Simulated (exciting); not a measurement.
## A series of single points on ScB

System: ScB (Pm-3m, 2 atoms in the cell).
Method: Kohn-Sham DFT of a periodic cell, PBE, all-electron LAPW+lo, shipped species files, no spin polarisation (exciting sodium).

The 7 runs differ only in the geometry, by an even scaling of the cell at fixed fractional positions. The structure was made by swapping elements on the sites of another compound; it need not be a known phase.

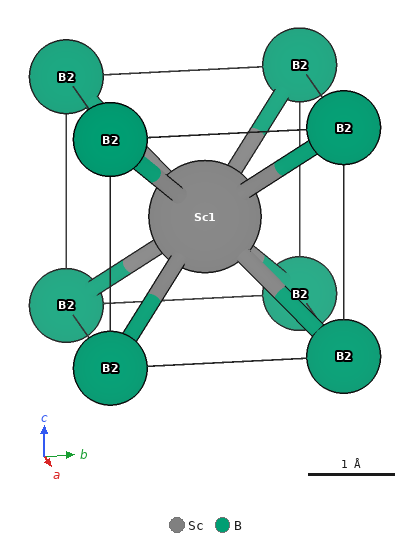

Figure 1. The structure of run 4 (ball-and-stick view of the cell of the calculation, seen slightly off an axis; atoms are numbered from 1 in the order of the input). An atom can appear more than once, as a periodic image.

## Input of run 4
```
<input>
  <title>ScB</title>
  <structure speciespath="./" tshift="false">
    <crystal scale="1">
      <basevect>5.229073915103 0.000000000000 0.000000000000</basevect>
      <basevect>0.000000000000 5.229073915103 0.000000000000</basevect>
      <basevect>0.000000000000 0.000000000000 5.229073915103</basevect>
    </crystal>
    <species speciesfile="Sc.xml" rmt="2">
      <atom coord="0.500000000000 0.500000000000 0.500000000000"/>
    </species>
    <species speciesfile="B.xml" rmt="1.45">
      <atom coord="0.000000000000 0.000000000000 0.000000000000"/>
    </species>
  </structure>
  <groundstate do="fromscratch" ngridk="10 10 10" rgkmax="7" gmaxvr="14" lmaxapw="10" lmaxmat="10" lmaxvr="8" xctype="GGA_PBE" stype="Fermi Dirac" swidth="0.00183747" nempty="14" ValenceRelativity="iora*" epsengy="1e-05" epspot="1e-05" maxscl="60" tforce="true" outputlevel="normal"/>
  <properties>
    <chargedensityplot>
      <plot3d>
        <box grid="14 14 14">
          <origin coord="0 0 0"/>
          <point coord="1 0 0"/>
          <point coord="0 1 0"/>
          <point coord="0 0 1"/>
        </box>
      </plot3d>
    </chargedensityplot>
    <elfplot>
      <plot3d>
        <box grid="14 14 14">
          <origin coord="0 0 0"/>
          <point coord="1 0 0"/>
          <point coord="0 1 0"/>
          <point coord="0 0 1"/>
        </box>
      </plot3d>
    </elfplot>
    <exccplot>
      <plot3d>
        <box grid="14 14 14">
          <origin coord="0 0 0"/>
          <point coord="1 0 0"/>
          <point coord="0 1 0"/>
          <point coord="0 0 1"/>
        </box>
      </plot3d>
    </exccplot>
  </properties>
</input>
```

Command:
```bash
OMP_NUM_THREADS=1 exciting_smp
```

Run 5 has the same physical settings and fractional positions; its lattice vectors (Å) are:
```
   2.785432    0.000000    0.000000
   0.000000    2.785432    0.000000
   0.000000    0.000000    2.785432
```

## Results, with one run withheld

| run | volume per atom (Å³) | free energy per atom, from the lowest run given (meV) |
| --- | --- | --- |
| 1 | 9.958 | 302.94 |
| 2 | 10.170 | 234.91 |
| 3 | 10.382 | 174.67 |
| 4 | 10.594 | 121.65 |
| 5 | 10.806 | ? |
| 6 | 11.017 | 34.54 |
| 7 | 11.229 | 0.00 |

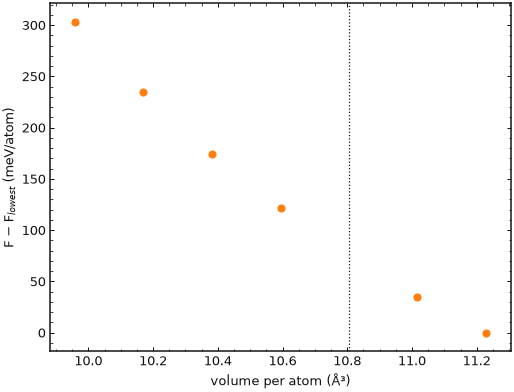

Figure 2. Free energy per atom of the runs given; the dotted line marks run 5.

Fit the runs given and predict run 5.

A cubic polynomial in V^(−2/3) (the Birch–Murnaghan form), fitted to the 6 runs given, misses them by at most 0.14 meV per atom. With x = V^(−2/3) − 0.20799 Å⁻², it reads F = 133.85 + 18446 x + 3.2128e+05 x² − 8.8888e+05 x³ (meV per atom). At run 5 it gives 74.93 meV per atom, and the run itself gives 75.32. The fit has no minimum inside this range.

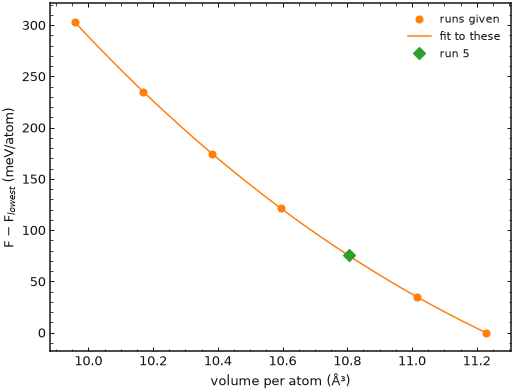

Figure 3. The fit and the withheld run.

## Some lines of the output (run 5)
```
[...]
 Absolute change in total energy   (target) :  0.130306E-04  ( 0.100000E-04)
 Total energy                               :      -789.06325683
 Fermi energy                               :         0.42312434
 DOS at Fermi energy (states/Ha/cell)       :         9.80948937
 Absolute change in total energy   (target) :  0.904297E-04  ( 0.100000E-04)
 Total energy                               :      -789.06326133
 Fermi energy                               :         0.42312433
 DOS at Fermi energy (states/Ha/cell)       :         9.80949834
 Absolute change in total energy   (target) :  0.449601E-05  ( 0.100000E-04)
 Total energy                               :      -789.06325721
 DOS at Fermi energy (states/Ha/cell)       :         9.80950477
 Absolute change in total energy   (target) :  0.411509E-05  ( 0.100000E-04)
 Total energy                               :      -789.06325849
 DOS at Fermi energy (states/Ha/cell)       :         9.80949650
```

Wall times with 2 atoms in the input: PBE single point, 2.3 min; PBE equation of state (6 runs), 1.9 to 4.3 min each. They ran on one thread of Arm Neoverse V2. This isn't a like-for-like benchmark. The hosts were shared with other jobs, which can slow a run.
